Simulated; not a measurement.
# 1T-BiTeI monolayer: gap against applied field, fitted and tested on a withheld row

System: 1T-BiTeI monolayer, 1 I, 1 Bi and 1 Te in the cell. Cell as run: a = 4.284, b = 4.284, c = 21.743 Å, angles 90.0, 90.0, 120.0°, 3 atoms. From the study “1T-BiTeI monolayer in a perpendicular field”.

Method: plane-wave DFT, LDA, built-in PAW; response to a field along the normal, atoms held. Semilocal functionals give gaps that are too small, and excitons are not included. The field series itself is without spin-orbit coupling.

The smaller of the gaps on the path and on the k-mesh, counted as 0 under 0.03 eV.

The table, with one value held back:

| applied field (V/Å) | gap (eV) |
| --- | --- |
| -0.3 | 1.5204 |
| -0.1 | ? |
| 0 | 1.5059 |
| 0.1 | 1.5008 |
| 0.5 | 1.4779 |

Q: Choose a law, fit it, and give the withheld gap (applied field = -0.1 V/Å).

**Law.** A field shifts band edges to first order where they sit on different layers and to second order through mixing, so the gap is fitted as a parabola in the field. In symbols, E_g = c0 + c1 F + c2 F², with gap in eV.

**Fit.** Least squares on 4 rows gives c0 = 1.50596, c1 = -0.051109 and c2 = -0.0099885.

| applied field (V/Å) | computed | fit | computed − fit |
| --- | --- | --- | --- |
| -0.3 | 1.5204 | 1.52039 | 0.00001 |
| 0 | 1.5059 | 1.50596 | -0.00006 |
| 0.1 | 1.5008 | 1.50075 | 0.00005 |
| 0.5 | 1.4779 | 1.47791 | -0.00001 |

The linear term is -0.0511 eV per V/Å and the quadratic one -0.00999 eV per (V/Å)².

**Prediction.** At applied field = -0.1 V/Å the law predicts 1.51097 eV. The computed value is 1.5109 eV, within one unit of its last digit of the prediction. The row lies between fitted rows, so this is an interpolation.

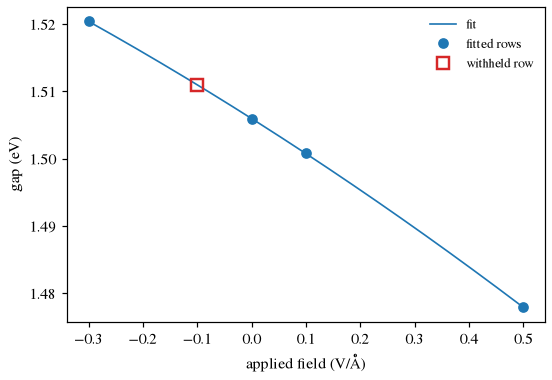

The rows, the fitted law and the withheld row.

Measured cost of this study's runs, whether or not they are used above (LDA, BiTeI, 3 atoms, k-mesh 12×12×1, cutoff 420 eV), all on 4 threads of Arm Neoverse V2, shared host:

| run | runs | wall time |
| --- | --- | --- |
| SCF, bands and DOS | 2 | 16 s each |
| SCF and bands | 3 | 13 s each |

[Hosts, paths, dates, database ids (printed as entryN), source tags and the programs' standing remarks are cut or masked in the printed files.]

[Maps of the electrostatic potential energy from the program leave out the sawtooth potential of an applied field or a dipole correction, so their vacuum need not be flat; planar profiles and work functions include it.]
